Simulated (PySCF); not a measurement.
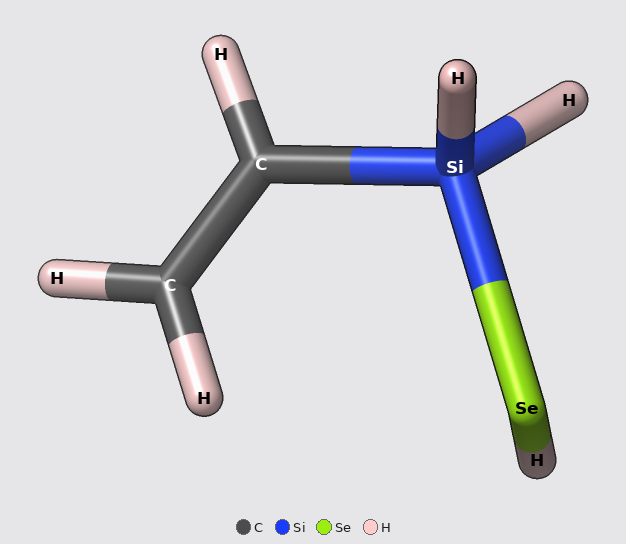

A stick model of a molecule.

Computed geometry: PBE0-D3(BJ)/def2-SVP optimisation. No frequency run is at hand to confirm it as a minimum.

Describe the molecule.

It has 10 atoms: 2 carbon, 6 hydrogen, 1 selenium and 1 silicon (C₂H₆SeSi). Its SMILES string is `C=C[SiH2][SeH]`. It has no ring. Among its groups: alkene, Si–H bond. This geometry has C1 symmetry. Coordination: 2 C trigonal planar; 1 Si tetrahedral; 1 Se bent.

Cost: the PBE0-D3(BJ)/def2-SVP geometry optimisation behind this (10 atoms in its input) took 47 s (wall time) on one thread of Arm Neoverse N1, with a peak memory of 0.44 GiB. The host was shared with other jobs, which can slow a run.
